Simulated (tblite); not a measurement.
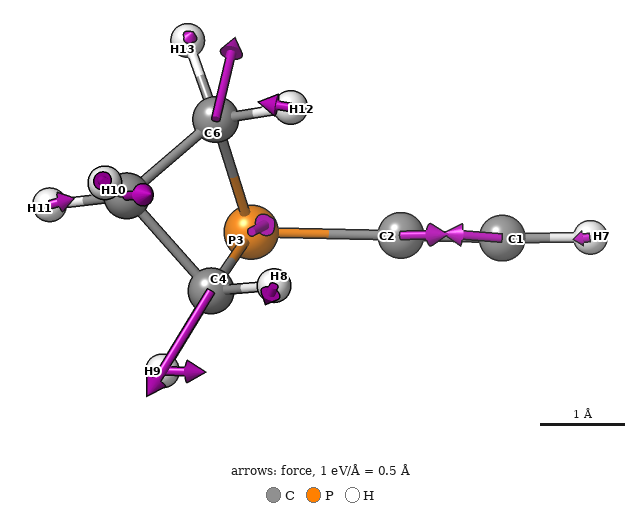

Starting geometry of C5H7P with the computed forces as purple arrows. The picture is a ball-and-stick view, seen at a tilt.

These are results of GFN2-xTB geometry optimisation, gas phase in tblite, not measurements. 

Q: What follows when this structure is relaxed?

A: It isn't relaxed: the largest force vector, on a C atom, is 3.04 eV/Å. The final displacements have little in common with the starting forces (cosine between the two patterns 0.18). The energy falls by 18.7 kcal/mol in 96 geometry steps. The largest move after the best rigid fit is that of an H atom, 2.01 Å. Largest moves by element: H 2.01 Å, C 0.83 Å, P 0.34 Å. Some distances before and after: C–P 1.833 → 1.885 Å, C–P 1.802 → 1.769 Å, C–C 1.504 → 1.534 Å, C–H 1.117 → 1.091 Å. Among the angles between lasting bonds that change: C–P–C 111.8° → 96.6°, C–P–C 109.2° → 96.7°, C–C–C 86.7° → 96.6°. Groups turn about C–C by about 65°, C–C by about 65°, C–P by about 60°.
